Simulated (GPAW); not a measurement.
# one Zr atom in a Na chain: current against bias, fitted and tested on a withheld row

System: one Zr atom in a Na chain, 12 Na and 1 Zr in the cell. Cell as run: a = 9.000, b = 9.000, c = 42.128 Å, angles 90.0, 90.0, 90.0°, 13 atoms. From the study “Segments of Zr in a Na chain: a series of junctions”.

Method: GPAW LCAO, PAW setups; Landauer transmission from Green's functions with principal layers (ASE), zero bias; GPAW LCAO, PAW setups; Landauer transmission from Green's functions with principal layers (ASE), zero bias (GPAW 26.7.0). Settings shared by all rows: foreign atoms 1, DZP basis, PBE, grid spacing 0.2 Å, smearing width 0.1 eV, energies (-2, 2, 0.05) eV, broadening 0.0001 eV, 9 k-points along the leads, period 13.2 Å, temperature 77 K. The geometry was built from estimated bond lengths and not relaxed, so the numbers describe this model structure. The run had no spin polarisation, so a magnetic state, which chains and small molecules with open shells often have, wasn't tested. The currents use the zero-bias T(E) throughout, which holds only while the bias is small against the distance to the nearest feature.

Current through one cell, from the zero-bias transmission. not self-consistent under bias; the bias window is split evenly.

Computed values, one withheld:

```csv
bias (V),current (μA)
0.1,4.65
0.2,8.07
0.5,23.22
1,?
1.5,82.88
2,102.83
```

What current should the row at bias = 1 V hold? Fit a suitable law to the other rows.

**Law.** With a transmission fixed at zero bias and a window split evenly, the current is odd in the bias: the first term is the conductance and the next ones follow the change of the transmission across the window. In symbols, I = c1 V + c3 V³ + c5 V⁵, with current in μA.

**Fit.** Least squares on 5 rows gives c1 = 43.6738, c3 = 9.2882 and c5 = -1.8384.

```csv
bias (V),computed,fit,computed − fit
0.1,4.65,4.377,0.273
0.2,8.07,8.808,-0.738
0.5,23.22,22.940,0.280
1.5,82.88,82.898,-0.018
2,102.83,102.824,0.006
```

In this fit the linear term is a conductance of 0.564 G₀ (G₀ = 77.48 μS).

**Prediction.** At bias = 1 V the law predicts 51.124 μA. The computed value is 55.30 μA, 4.176 above the prediction (8.2 % of it). The row lies between fitted rows, so this is an interpolation. The miss is 11 times the rms residual of the fit, 0.374.

So the prediction fails: the law follows the fitted rows but not this one.

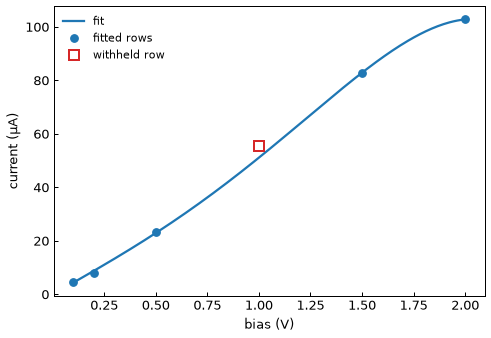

The rows, the fitted law and the withheld row.

Run time: 91 s on 2 threads of Arm Neoverse V2, shared host (GPAW, transmission, PBE, LCAO, Na12Zr, 13 atoms, k-mesh 1×1×2, basis dzp, transverse mesh 1×1).

[Logs are printed without paths, hosts, clocks, repeated set-up lines and the standing remarks that a program may print on its own settings, such as how far it seeks lower states.]

[Hosts, paths, dates, database ids (printed as entryN), source tags and the programs' standing remarks are cut or masked in the printed files.]
